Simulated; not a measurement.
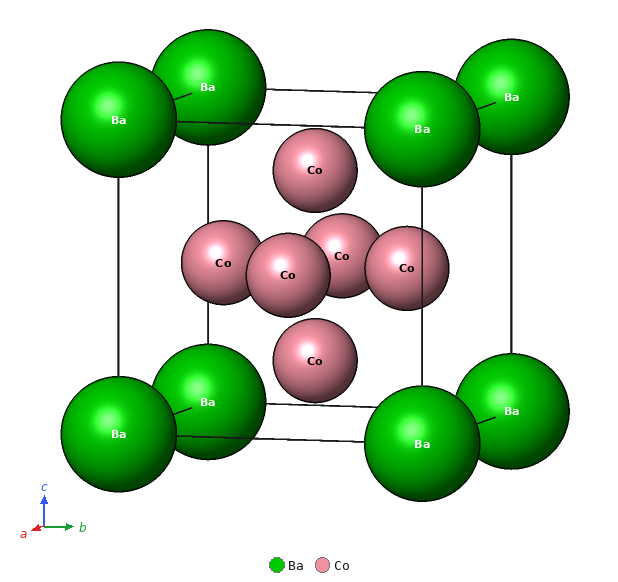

View slightly off an axis, drawn as a spheres-only model. One simulation cell is framed, with atoms on its boundary repeated.

```xyz
7
Lattice="5.3947 0.0000 0.0000 0.0000 5.3947 0.0000 0.0000 0.0000 5.3947" Properties=species:S:1:pos:R:3 pbc="T T T"
Ba    5.3947    0.0000    5.3947
Co    1.0665    2.6973    2.6973
Co    2.6973    1.0665    2.6973
Co    4.3282    2.6973    2.6973
Co    2.6973    4.3282    2.6973
Co    2.6973    2.6973    1.0665
Co    2.6973    2.6973    4.3282
```

Electronic-structure method: unnamed code, DFT PBE, scalar-relativistic, plane waves, PAW. Parameters: an energy cutoff of 420 eV, k-point mesh 8×8×8, Gaussian smearing of 0.1 eV, collinear spins. The state is ferromagnetic.

### What does a Bader analysis give?

Ba +1.42 e; Co -0.24 e.

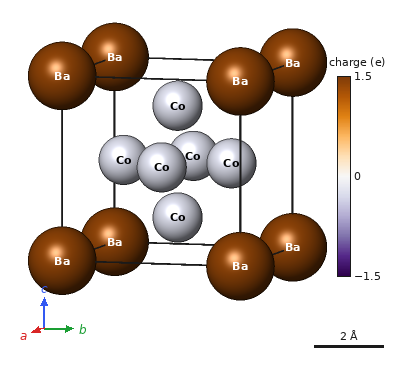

The atoms coloured by those charges.

Starting structure: a structure type filled with these elements by a generator (whether the compound takes this form wasn't checked). Earlier steps of the study, as a rule a relaxation of our own, may have changed the cell and positions, so they can lie some per cent off the listed ones. A calculation with the program used it as input.

Time and hardware: the run behind this (7 atoms in its input, 2 SCF iterations) took 2.9 min (wall time) on one thread of Intel Xeon at 2.7 GHz, with a peak memory of 1.1 GiB. Launch command: `dft run input.yaml --threads 1 --pin off --max-ram 2560MiB --backend cpu --events-out ev --progress --plain --runs-dir out`. The host was shared, so the time is rough. The program was a development build.
